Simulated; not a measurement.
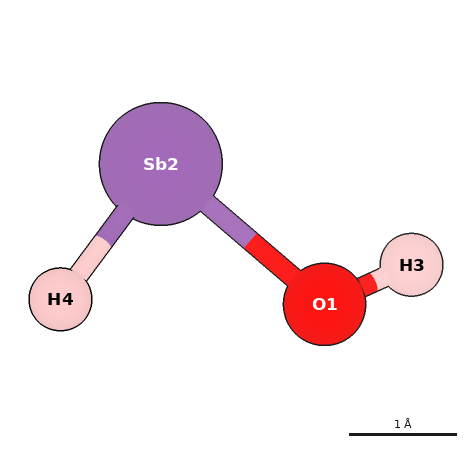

(Drawn from a calculation with the program.)

Numbered structure. State: neutral, doublet. Geometry: atoms displaced at random (about 0.015 Å) from a stationary point of GFN2-xTB.

Estimate the angles Sb2–O1–H3, O1–Sb2–H4.

```
    angle  degrees
Sb2–O1–H3    113.3
O1–Sb2–H4     86.0
```

Time and hardware: the CCSD(T)/def2-TZVPP run behind this (4 atoms in its input) took 93 s (wall time) on 4 threads (processor not recorded). The program was a development build.
